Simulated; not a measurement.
**TiHClF4: molecular dynamics (part 1 of 5)**

- system: TiHClF4
- method: RKS PBE0-D4/def2-SVP

It belongs to a series of runs on one base structure; here: dynamics from the highest image of the converged band. Figures and captions count atoms from 1; the log counts them from 0 in places.

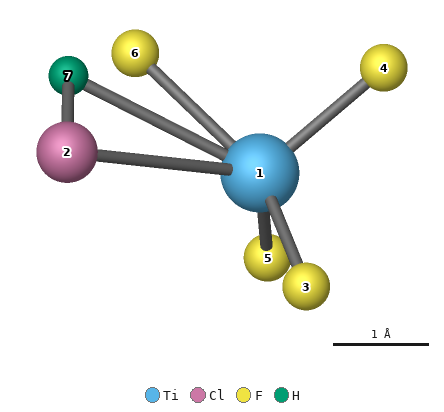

*The structure as given in the input (ball-and-stick view, seen at a tilt; atoms are numbered from 1 in the order of the input). Sticks mark near contacts.*

**Input file**
```yaml
crystal:
  periodic: [false, false, false]
  atoms:
    - { symbol: Ti, position_ang: [-0.309467, -0.008214, -0.041696] }
    - { symbol: Cl, position_ang: [0.013039, 0.061505, 2.517214] }
    - { symbol: F, position_ang: [1.415109, -0.037619, -0.042526] }
    - { symbol: F, position_ang: [-0.640155, 1.41272, -0.938228] }
    - { symbol: F, position_ang: [-0.659565, -1.383586, -1.001519] }
    - { symbol: F, position_ang: [-1.988207, -0.048861, 0.913602] }
    - { symbol: H, position_ang: [-1.342455, 0.004055, 2.000954] }
basis:
  gaussian: { orbitals: def2-SVP }
hamiltonian:
  xc: pbe0
  dispersion: d4
md:
  timestep: 0.5
  n_steps: 200
  ensemble: nve
  temperature: 100.0
  initial_velocities: maxwell_boltzmann
  seed: 9077
```

Run on 4 threads of Arm Neoverse V1, 24 GiB of memory available, shared host.

Launched with:
```bash
dft run input.yaml --threads 4 --pin off --max-ram 5120MiB --backend cpu --events-out ev --progress --plain --runs-dir out
```

**What the program printed**
```
Engine: dft, aarch64-unknown-linux-gnu
Functional definition: PBE0
  parameter a = 0.25
  parameter kappa = 0.804
  parameter beta = 0.06672455060314922
  exchange = (1 - a)*pbe_x(kappa = kappa, mu = beta*pi^2/3) + a*exact_x
  correlation = pbe_c(beta = beta)
1178 factors; integrals over basis functions are off by at most 2.9e-4 eV
mean field evaluation 1: about -46484.7361 eV, gradient 7.0e1 eV
mean field evaluation 2: about -46266.9486 eV, gradient 4.0e2 eV
mean field evaluation 4: about -46492.8793 eV, gradient 2.1e1 eV
mean field evaluation 8: about -46493.6168 eV, gradient 9.7e-2 eV
mean field evaluation 16: about -46493.6663 eV, gradient 9.7e-5 eV
mean field -46493.66630406 eV, -1708.6107221355 hartree, gradient 1.5e-5 eV, S^2 0.000000; 0 other end points of the search recorded, 0 dependent functions left out
the calculation of the forces begins
reference -46493.66638603 eV, -1708.6107251475 hartree; 38, 38 occupied and 72, 72 virtual orbitals, 1178 factors
md step     0: t =     0.00 fs  T =   100.0 K  F+E_penalty+E_count = -46493.80405673 eV  E_kin = 0.064630 eV  conserved = -46493.73942673 eV  (31 SCF iters)
these checks for a lower state are left out or cut short: starts, cluster_reference, orbital_swaps, neighbouring_geometries, increment
1178 factors; integrals over basis functions are off by at most 2.9e-4 eV
mean field -46493.66599571 eV, -1708.6107108036 hartree, gradient 9.8e-6 eV, S^2 0.000000; 0 other end points of the search recorded, 0 dependent functions left out
the calculation of the forces begins
reference -46493.66607768 eV, -1708.6107138161 hartree; 38, 38 occupied and 72, 72 virtual orbitals, 1178 factors
md step     1: t =     0.50 fs  T =    99.6 K  F+E_penalty+E_count = -46493.80378444 eV  E_kin = 0.064358 eV  conserved = -46493.73942650 eV  (28 SCF iters)
[... from here on the SCF iterations and repeated set-up lines of each step are left out, up to the last step ...]
md step     2: t =     1.00 fs  T =    98.5 K  F+E_penalty+E_count = -46493.80307988 eV  E_kin = 0.063654 eV  conserved = -46493.73942577 eV  (29 SCF iters)
md step     3: t =     1.50 fs  T =    96.8 K  F+E_penalty+E_count = -46493.80195725 eV  E_kin = 0.062533 eV  conserved = -46493.73942424 eV  (27 SCF iters)
md step     4: t =     2.00 fs  T =    94.4 K  F+E_penalty+E_count = -46493.80044145 eV  E_kin = 0.061019 eV  conserved = -46493.73942211 eV  (27 SCF iters)
md step     5: t =     2.50 fs  T =    91.5 K  F+E_penalty+E_count = -46493.79856676 eV  E_kin = 0.059148 eV  conserved = -46493.73941925 eV  (28 SCF iters)
md step     6: t =     3.00 fs  T =    88.1 K  F+E_penalty+E_count = -46493.79637688 eV  E_kin = 0.056961 eV  conserved = -46493.73941604 eV  (28 SCF iters)
md step     7: t =     3.50 fs  T =    84.3 K  F+E_penalty+E_count = -46493.79392289 eV  E_kin = 0.054510 eV  conserved = -46493.73941244 eV  (27 SCF iters)
md step     8: t =     4.00 fs  T =    80.2 K  F+E_penalty+E_count = -46493.79126258 eV  E_kin = 0.051854 eV  conserved = -46493.73940852 eV  (26 SCF iters)
md step     9: t =     4.50 fs  T =    75.9 K  F+E_penalty+E_count = -46493.78845873 eV  E_kin = 0.049054 eV  conserved = -46493.73940435 eV  (28 SCF iters)
md step    10: t =     5.00 fs  T =    71.4 K  F+E_penalty+E_count = -46493.78557744 eV  E_kin = 0.046178 eV  conserved = -46493.73939994 eV  (27 SCF iters)
md step    11: t =     5.50 fs  T =    67.0 K  F+E_penalty+E_count = -46493.78268680 eV  E_kin = 0.043291 eV  conserved = -46493.73939574 eV  (28 SCF iters)
md step    12: t =     6.00 fs  T =    62.6 K  F+E_penalty+E_count = -46493.77985405 eV  E_kin = 0.040462 eV  conserved = -46493.73939166 eV  (28 SCF iters)
md step    13: t =     6.50 fs  T =    58.4 K  F+E_penalty+E_count = -46493.77714452 eV  E_kin = 0.037757 eV  conserved = -46493.73938782 eV  (28 SCF iters)
md step    14: t =     7.00 fs  T =    54.5 K  F+E_penalty+E_count = -46493.77461955 eV  E_kin = 0.035235 eV  conserved = -46493.73938433 eV  (28 SCF iters)
md step    15: t =     7.50 fs  T =    51.0 K  F+E_penalty+E_count = -46493.77233483 eV  E_kin = 0.032954 eV  conserved = -46493.73938128 eV  (28 SCF iters)
md step    16: t =     8.00 fs  T =    47.9 K  F+E_penalty+E_count = -46493.77033891 eV  E_kin = 0.030960 eV  conserved = -46493.73937877 eV  (28 SCF iters)
md step    17: t =     8.50 fs  T =    45.3 K  F+E_penalty+E_count = -46493.76867187 eV  E_kin = 0.029295 eV  conserved = -46493.73937686 eV  (28 SCF iters)
md step    18: t =     9.00 fs  T =    43.3 K  F+E_penalty+E_count = -46493.76736428 eV  E_kin = 0.027989 eV  conserved = -46493.73937558 eV  (28 SCF iters)
md step    19: t =     9.50 fs  T =    41.9 K  F+E_penalty+E_count = -46493.76643651 eV  E_kin = 0.027062 eV  conserved = -46493.73937497 eV  (28 SCF iters)
md step    20: t =    10.00 fs  T =    41.0 K  F+E_penalty+E_count = -46493.76589816 eV  E_kin = 0.026523 eV  conserved = -46493.73937495 eV  (28 SCF iters)
md step    21: t =    10.50 fs  T =    40.8 K  F+E_penalty+E_count = -46493.76574833 eV  E_kin = 0.026373 eV  conserved = -46493.73937568 eV  (27 SCF iters)
md step    22: t =    11.00 fs  T =    41.2 K  F+E_penalty+E_count = -46493.76597531 eV  E_kin = 0.026598 eV  conserved = -46493.73937704 eV  (33 SCF iters)
md step    23: t =    11.50 fs  T =    42.1 K  F+E_penalty+E_count = -46493.76655742 eV  E_kin = 0.027178 eV  conserved = -46493.73937898 eV  (28 SCF iters)
md step    24: t =    12.00 fs  T =    43.5 K  F+E_penalty+E_count = -46493.76746373 eV  E_kin = 0.028082 eV  conserved = -46493.73938143 eV  (28 SCF iters)
md step    25: t =    12.50 fs  T =    45.3 K  F+E_penalty+E_count = -46493.76865515 eV  E_kin = 0.029271 eV  conserved = -46493.73938431 eV  (28 SCF iters)
md step    26: t =    13.00 fs  T =    47.5 K  F+E_penalty+E_count = -46493.77008564 eV  E_kin = 0.030698 eV  conserved = -46493.73938753 eV  (29 SCF iters)
md step    27: t =    13.50 fs  T =    50.0 K  F+E_penalty+E_count = -46493.77170365 eV  E_kin = 0.032313 eV  conserved = -46493.73939100 eV  (29 SCF iters)
md step    28: t =    14.00 fs  T =    52.7 K  F+E_penalty+E_count = -46493.77345373 eV  E_kin = 0.034059 eV  conserved = -46493.73939460 eV  (29 SCF iters)
md step    29: t =    14.50 fs  T =    55.5 K  F+E_penalty+E_count = -46493.77527811 eV  E_kin = 0.035880 eV  conserved = -46493.73939824 eV  (28 SCF iters)
md step    30: t =    15.00 fs  T =    58.4 K  F+E_penalty+E_count = -46493.77711838 eV  E_kin = 0.037717 eV  conserved = -46493.73940183 eV  (28 SCF iters)
md step    31: t =    15.50 fs  T =    61.1 K  F+E_penalty+E_count = -46493.77891712 eV  E_kin = 0.039512 eV  conserved = -46493.73940525 eV  (29 SCF iters)
md step    32: t =    16.00 fs  T =    63.8 K  F+E_penalty+E_count = -46493.78061944 eV  E_kin = 0.041211 eV  conserved = -46493.73940838 eV  (29 SCF iters)
md step    33: t =    16.50 fs  T =    66.2 K  F+E_penalty+E_count = -46493.78217461 eV  E_kin = 0.042763 eV  conserved = -46493.73941120 eV  (28 SCF iters)
md step    34: t =    17.00 fs  T =    68.3 K  F+E_penalty+E_count = -46493.78353714 eV  E_kin = 0.044124 eV  conserved = -46493.73941363 eV  (28 SCF iters)
md step    35: t =    17.50 fs  T =    70.0 K  F+E_penalty+E_count = -46493.78466794 eV  E_kin = 0.045252 eV  conserved = -46493.73941548 eV  (29 SCF iters)
md step    36: t =    18.00 fs  T =    71.4 K  F+E_penalty+E_count = -46493.78553575 eV  E_kin = 0.046119 eV  conserved = -46493.73941691 eV  (29 SCF iters)
md step    37: t =    18.50 fs  T =    72.3 K  F+E_penalty+E_count = -46493.78611729 eV  E_kin = 0.046699 eV  conserved = -46493.73941797 eV  (28 SCF iters)
md step    38: t =    19.00 fs  T =    72.7 K  F+E_penalty+E_count = -46493.78639775 eV  E_kin = 0.046979 eV  conserved = -46493.73941846 eV  (29 SCF iters)
md step    39: t =    19.50 fs  T =    72.6 K  F+E_penalty+E_count = -46493.78637129 eV  E_kin = 0.046953 eV  conserved = -46493.73941823 eV  (28 SCF iters)
md step    40: t =    20.00 fs  T =    72.1 K  F+E_penalty+E_count = -46493.78604137 eV  E_kin = 0.046624 eV  conserved = -46493.73941745 eV  (29 SCF iters)
md step    41: t =    20.50 fs  T =    71.2 K  F+E_penalty+E_count = -46493.78541989 eV  E_kin = 0.046004 eV  conserved = -46493.73941600 eV  (29 SCF iters)
md step    42: t =    21.00 fs  T =    69.8 K  F+E_penalty+E_count = -46493.78452761 eV  E_kin = 0.045113 eV  conserved = -46493.73941421 eV  (29 SCF iters)
md step    43: t =    21.50 fs  T =    68.0 K  F+E_penalty+E_count = -46493.78339197 eV  E_kin = 0.043981 eV  conserved = -46493.73941144 eV  (29 SCF iters)
md step    44: t =    22.00 fs  T =    66.0 K  F+E_penalty+E_count = -46493.78204923 eV  E_kin = 0.042640 eV  conserved = -46493.73940885 eV  (29 SCF iters)
md step    45: t =    22.50 fs  T =    63.6 K  F+E_penalty+E_count = -46493.78054002 eV  E_kin = 0.041134 eV  conserved = -46493.73940593 eV  (28 SCF iters)
md step    46: t =    23.00 fs  T =    61.1 K  F+E_penalty+E_count = -46493.77891054 eV  E_kin = 0.039508 eV  conserved = -46493.73940280 eV  (34 SCF iters)
md step    47: t =    23.50 fs  T =    58.5 K  F+E_penalty+E_count = -46493.77721076 eV  E_kin = 0.037811 eV  conserved = -46493.73939949 eV  (29 SCF iters)
md step    48: t =    24.00 fs  T =    55.9 K  F+E_penalty+E_count = -46493.77549339 eV  E_kin = 0.036097 eV  conserved = -46493.73939611 eV  (29 SCF iters)
md step    49: t =    24.50 fs  T =    53.3 K  F+E_penalty+E_count = -46493.77381254 eV  E_kin = 0.034420 eV  conserved = -46493.73939270 eV  (28 SCF iters)
md step    50: t =    25.00 fs  T =    50.8 K  F+E_penalty+E_count = -46493.77222267 eV  E_kin = 0.032833 eV  conserved = -46493.73938935 eV  (27 SCF iters)
md step    51: t =    25.50 fs  T =    48.6 K  F+E_penalty+E_count = -46493.77077739 eV  E_kin = 0.031391 eV  conserved = -46493.73938611 eV  (28 SCF iters)
md step    52: t =    26.00 fs  T =    46.6 K  F+E_penalty+E_count = -46493.76952842 eV  E_kin = 0.030145 eV  conserved = -46493.73938306 eV  (28 SCF iters)
md step    53: t =    26.50 fs  T =    45.1 K  F+E_penalty+E_count = -46493.76852463 eV  E_kin = 0.029144 eV  conserved = -46493.73938023 eV  (28 SCF iters)
md step    54: t =    27.00 fs  T =    44.0 K  F+E_penalty+E_count = -46493.76781120 eV  E_kin = 0.028434 eV  conserved = -46493.73937769 eV  (28 SCF iters)
md step    55: t =    27.50 fs  T =    43.4 K  F+E_penalty+E_count = -46493.76742888 eV  E_kin = 0.028053 eV  conserved = -46493.73937546 eV  (28 SCF iters)
md step    56: t =    28.00 fs  T =    43.4 K  F+E_penalty+E_count = -46493.76741341 eV  E_kin = 0.028040 eV  conserved = -46493.73937357 eV  (28 SCF iters)
md step    57: t =    28.50 fs  T =    44.0 K  F+E_penalty+E_count = -46493.76779504 eV  E_kin = 0.028423 eV  conserved = -46493.73937204 eV  (28 SCF iters)
md step    58: t =    29.00 fs  T =    45.2 K  F+E_penalty+E_count = -46493.76859823 eV  E_kin = 0.029227 eV  conserved = -46493.73937089 eV  (28 SCF iters)
md step    59: t =    29.50 fs  T =    47.1 K  F+E_penalty+E_count = -46493.76984145 eV  E_kin = 0.030471 eV  conserved = -46493.73937020 eV  (28 SCF iters)
md step    60: t =    30.00 fs  T =    49.8 K  F+E_penalty+E_count = -46493.77153681 eV  E_kin = 0.032167 eV  conserved = -46493.73936983 eV  (28 SCF iters)
md step    61: t =    30.50 fs  T =    53.1 K  F+E_penalty+E_count = -46493.77369044 eV  E_kin = 0.034321 eV  conserved = -46493.73936984 eV  (28 SCF iters)
md step    62: t =    31.00 fs  T =    57.1 K  F+E_penalty+E_count = -46493.77630225 eV  E_kin = 0.036932 eV  conserved = -46493.73937024 eV  (28 SCF iters)
md step    63: t =    31.50 fs  T =    61.9 K  F+E_penalty+E_count = -46493.77936607 eV  E_kin = 0.039995 eV  conserved = -46493.73937105 eV  (28 SCF iters)
md step    64: t =    32.00 fs  T =    67.3 K  F+E_penalty+E_count = -46493.78286958 eV  E_kin = 0.043497 eV  conserved = -46493.73937222 eV  (28 SCF iters)
md step    65: t =    32.50 fs  T =    73.4 K  F+E_penalty+E_count = -46493.78679453 eV  E_kin = 0.047421 eV  conserved = -46493.73937379 eV  (28 SCF iters)
md step    66: t =    33.00 fs  T =    80.1 K  F+E_penalty+E_count = -46493.79111670 eV  E_kin = 0.051741 eV  conserved = -46493.73937587 eV  (28 SCF iters)
md step    67: t =    33.50 fs  T =    87.3 K  F+E_penalty+E_count = -46493.79580537 eV  E_kin = 0.056427 eV  conserved = -46493.73937827 eV  (28 SCF iters)
md step    68: t =    34.00 fs  T =    95.1 K  F+E_penalty+E_count = -46493.80082376 eV  E_kin = 0.061443 eV  conserved = -46493.73938113 eV  (28 SCF iters)
md step    69: t =    34.50 fs  T =   103.3 K  F+E_penalty+E_count = -46493.80612840 eV  E_kin = 0.066744 eV  conserved = -46493.73938446 eV  (28 SCF iters)
md step    70: t =    35.00 fs  T =   111.8 K  F+E_penalty+E_count = -46493.81166892 eV  E_kin = 0.072281 eV  conserved = -46493.73938831 eV  (28 SCF iters)
md step    71: t =    35.50 fs  T =   120.7 K  F+E_penalty+E_count = -46493.81738792 eV  E_kin = 0.077995 eV  conserved = -46493.73939265 eV  (34 SCF iters)
md step    72: t =    36.00 fs  T =   129.7 K  F+E_penalty+E_count = -46493.82322127 eV  E_kin = 0.083824 eV  conserved = -46493.73939748 eV  (28 SCF iters)
md step    73: t =    36.50 fs  T =   138.8 K  F+E_penalty+E_count = -46493.82909883 eV  E_kin = 0.089696 eV  conserved = -46493.73940267 eV  (29 SCF iters)
md step    74: t =    37.00 fs  T =   147.8 K  F+E_penalty+E_count = -46493.83494625 eV  E_kin = 0.095538 eV  conserved = -46493.73940807 eV  (29 SCF iters)
md step    75: t =    37.50 fs  T =   156.7 K  F+E_penalty+E_count = -46493.84068794 eV  E_kin = 0.101275 eV  conserved = -46493.73941337 eV  (29 SCF iters)
md step    76: t =    38.00 fs  T =   165.3 K  F+E_penalty+E_count = -46493.84625167 eV  E_kin = 0.106834 eV  conserved = -46493.73941816 eV  (36 SCF iters)
md step    77: t =    38.50 fs  T =   173.5 K  F+E_penalty+E_count = -46493.85157444 eV  E_kin = 0.112153 eV  conserved = -46493.73942182 eV  (36 SCF iters)
md step    78: t =    39.00 fs  T =   181.3 K  F+E_penalty+E_count = -46493.85661045 eV  E_kin = 0.117186 eV  conserved = -46493.73942434 eV  (35 SCF iters)
md step    79: t =    39.50 fs  T =   188.6 K  F+E_penalty+E_count = -46493.86133635 eV  E_kin = 0.121912 eV  conserved = -46493.73942464 eV  (35 SCF iters)
md step    80: t =    40.00 fs  T =   195.5 K  F+E_penalty+E_count = -46493.86575923 eV  E_kin = 0.126336 eV  conserved = -46493.73942313 eV  (36 SCF iters)
md step    81: t =    40.50 fs  T =   201.9 K  F+E_penalty+E_count = -46493.86991615 eV  E_kin = 0.130496 eV  conserved = -46493.73941979 eV  (35 SCF iters)
md step    82: t =    41.00 fs  T =   208.0 K  F+E_penalty+E_count = -46493.87387100 eV  E_kin = 0.134456 eV  conserved = -46493.73941527 eV  (29 SCF iters)
md step    83: t =    41.50 fs  T =   214.0 K  F+E_penalty+E_count = -46493.87770332 eV  E_kin = 0.138293 eV  conserved = -46493.73941061 eV  (29 SCF iters)
md step    84: t =    42.00 fs  T =   219.8 K  F+E_penalty+E_count = -46493.88149160 eV  E_kin = 0.142085 eV  conserved = -46493.73940687 eV  (29 SCF iters)
md step    85: t =    42.50 fs  T =   225.7 K  F+E_penalty+E_count = -46493.88529518 eV  E_kin = 0.145890 eV  conserved = -46493.73940542 eV  (29 SCF iters)
md step    86: t =    43.00 fs  T =   231.7 K  F+E_penalty+E_count = -46493.88913770 eV  E_kin = 0.149731 eV  conserved = -46493.73940651 eV  (29 SCF iters)
md step    87: t =    43.50 fs  T =   237.6 K  F+E_penalty+E_count = -46493.89300134 eV  E_kin = 0.153591 eV  conserved = -46493.73940991 eV  (29 SCF iters)
md step    88: t =    44.00 fs  T =   243.6 K  F+E_penalty+E_count = -46493.89683239 eV  E_kin = 0.157418 eV  conserved = -46493.73941448 eV  (29 SCF iters)
md step    89: t =    44.50 fs  T =   249.3 K  F+E_penalty+E_count = -46493.90055954 eV  E_kin = 0.161141 eV  conserved = -46493.73941848 eV  (29 SCF iters)
md step    90: t =    45.00 fs  T =   254.8 K  F+E_penalty+E_count = -46493.90412048 eV  E_kin = 0.164700 eV  conserved = -46493.73942023 eV  (28 SCF iters)
md step    91: t =    45.50 fs  T =   260.0 K  F+E_penalty+E_count = -46493.90748868 eV  E_kin = 0.168070 eV  conserved = -46493.73941845 eV  (29 SCF iters)
md step    92: t =    46.00 fs  T =   265.0 K  F+E_penalty+E_count = -46493.91069359 eV  E_kin = 0.171281 eV  conserved = -46493.73941260 eV  (29 SCF iters)
md step    93: t =    46.50 fs  T =   269.9 K  F+E_penalty+E_count = -46493.91382813 eV  E_kin = 0.174425 eV  conserved = -46493.73940321 eV  (29 SCF iters)
md step    94: t =    47.00 fs  T =   274.9 K  F+E_penalty+E_count = -46493.91704114 eV  E_kin = 0.177649 eV  conserved = -46493.73939174 eV  (34 SCF iters)
md step    95: t =    47.50 fs  T =   280.3 K  F+E_penalty+E_count = -46493.92051564 eV  E_kin = 0.181136 eV  conserved = -46493.73937987 eV  (29 SCF iters)
md step    96: t =    48.00 fs  T =   286.4 K  F+E_penalty+E_count = -46493.92443878 eV  E_kin = 0.185069 eV  conserved = -46493.73936991 eV  (28 SCF iters)
md step    97: t =    48.50 fs  T =   293.4 K  F+E_penalty+E_count = -46493.92896685 eV  E_kin = 0.189603 eV  conserved = -46493.73936395 eV  (29 SCF iters)
md step    98: t =    49.00 fs  T =   301.5 K  F+E_penalty+E_count = -46493.93419386 eV  E_kin = 0.194830 eV  conserved = -46493.73936346 eV  (29 SCF iters)
md step    99: t =    49.50 fs  T =   310.6 K  F+E_penalty+E_count = -46493.94012944 eV  E_kin = 0.200761 eV  conserved = -46493.73936859 eV  (29 SCF iters)
md step   100: t =    50.00 fs  T =   320.8 K  F+E_penalty+E_count = -46493.94669422 eV  E_kin = 0.207315 eV  conserved = -46493.73937878 eV  (29 SCF iters)
md step   101: t =    50.50 fs  T =   331.6 K  F+E_penalty+E_count = -46493.95373371 eV  E_kin = 0.214342 eV  conserved = -46493.73939156 eV  (29 SCF iters)
md step   102: t =    51.00 fs  T =   343.0 K  F+E_penalty+E_count = -46493.96105604 eV  E_kin = 0.221652 eV  conserved = -46493.73940367 eV  (29 SCF iters)
md step   103: t =    51.50 fs  T =   354.4 K  F+E_penalty+E_count = -46493.96848503 eV  E_kin = 0.229074 eV  conserved = -46493.73941124 eV  (28 SCF iters)
md step   104: t =    52.00 fs  T =   365.9 K  F+E_penalty+E_count = -46493.97591809 eV  E_kin = 0.236507 eV  conserved = -46493.73941136 eV  (29 SCF iters)
md step   105: t =    52.50 fs  T =   377.5 K  F+E_penalty+E_count = -46493.98336808 eV  E_kin = 0.243964 eV  conserved = -46493.73940396 eV  (28 SCF iters)
md step   106: t =    53.00 fs  T =   389.3 K  F+E_penalty+E_count = -46493.99096537 eV  E_kin = 0.251574 eV  conserved = -46493.73939153 eV  (28 SCF iters)
md step   107: t =    53.50 fs  T =   401.6 K  F+E_penalty+E_count = -46493.99891228 eV  E_kin = 0.259532 eV  conserved = -46493.73938005 eV  (29 SCF iters)
md step   108: t =    54.00 fs  T =   414.7 K  F+E_penalty+E_count = -46494.00739266 eV  E_kin = 0.268017 eV  conserved = -46493.73937562 eV  (29 SCF iters)
md step   109: t =    54.50 fs  T =   428.7 K  F+E_penalty+E_count = -46494.01647490 eV  E_kin = 0.277092 eV  conserved = -46493.73938256 eV  (29 SCF iters)
md step   110: t =    55.00 fs  T =   443.5 K  F+E_penalty+E_count = -46494.02604929 eV  E_kin = 0.286649 eV  conserved = -46493.73940044 eV  (29 SCF iters)
md step   111: t =    55.50 fs  T =   458.6 K  F+E_penalty+E_count = -46494.03583566 eV  E_kin = 0.296411 eV  conserved = -46493.73942419 eV  (29 SCF iters)
md step   112: t =    56.00 fs  T =   473.5 K  F+E_penalty+E_count = -46494.04546191 eV  E_kin = 0.306015 eV  conserved = -46493.73944654 eV  (28 SCF iters)
md step   113: t =    56.50 fs  T =   487.6 K  F+E_penalty+E_count = -46494.05457875 eV  E_kin = 0.315118 eV  conserved = -46493.73946059 eV  (29 SCF iters)
md step   114: t =    57.00 fs  T =   500.5 K  F+E_penalty+E_count = -46494.06296405 eV  E_kin = 0.323501 eV  conserved = -46493.73946315 eV  (29 SCF iters)
md step   115: t =    57.50 fs  T =   512.3 K  F+E_penalty+E_count = -46494.07057459 eV  E_kin = 0.331119 eV  conserved = -46493.73945511 eV  (29 SCF iters)
```

The PBE0-D4/def2-SVP dynamics run behind this (7 atoms in its input) took 7.1 min of wall time on 4 threads of Arm Neoverse V1. The machine was shared, and the program was a development build.
